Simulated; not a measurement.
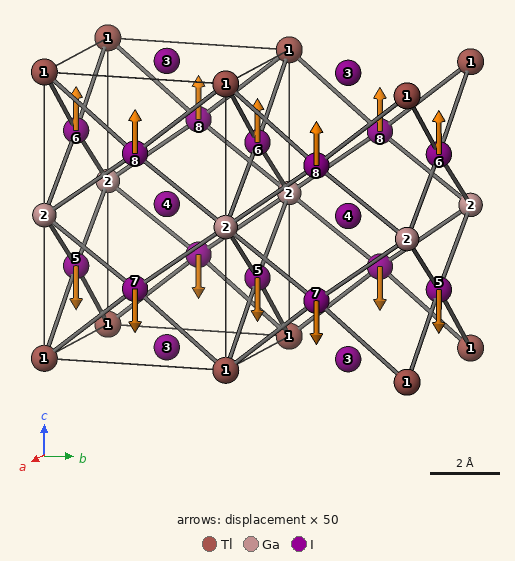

A relaxation of a crystal of TlGaI₆ (built on the AlSiNi6-123 type type). The starting structure is drawn; orange arrows show the displacements (the part carried along by the change of the cell is left out), magnified 50 times.

The picture is a ball-and-stick view of the cell of the calculation, repeated 1 × 2 × 1 with one cell outlined, seen slightly off an axis.

Method: DFT, r2SCAN+rVV10, plane waves, PAW. Set-up: plane-wave cutoff 500 eV; k-point mesh 4 × 4 × 4; occupations fermi dirac; smearing width 0.03 eV; no spin polarisation; cell and atoms relaxed; force threshold 0.01 eV/Å; at most 120 steps.

Atoms of which element are displaced furthest, and by how much?

Iodine: up to 0.026 Å, against 0.000 Å for thallium.

What happened in the run?

The largest moves relative to the cell, 0.026 Å, are those of I5, I6, I7 and I8. I5 goes along −c. Tl and Ga stay in place. Cell: a = b 5.583 → 5.810 Å (+4.1 %), c 8.472 → 8.267 Å (−2.4 %). Volume +5.7 %. Some distances before and after: Ga2–I5 3.435 → 3.515 Å, Tl1–I5 3.576 → 3.617 Å. The space group stays P4/mmm (No. 123). The energy falls by 14.1 meV per atom in 5 accepted moves (6 points after the start). The largest force component goes from 0.0048 to 0.0014 eV/Å. The pressure goes from 1.67 to 0.02 GPa. The SCF was repeated once at an unchanged geometry on a basis and grid sized afresh for the cell, which shifted the energy by 0.4 meV per atom at most. Cost: 5.9 min on 4 threads of Intel(R) Xeon(R) Processor @ 2.50GHz (Skylake/Cascade Lake), on a shared host, peak memory 1.8 GiB.
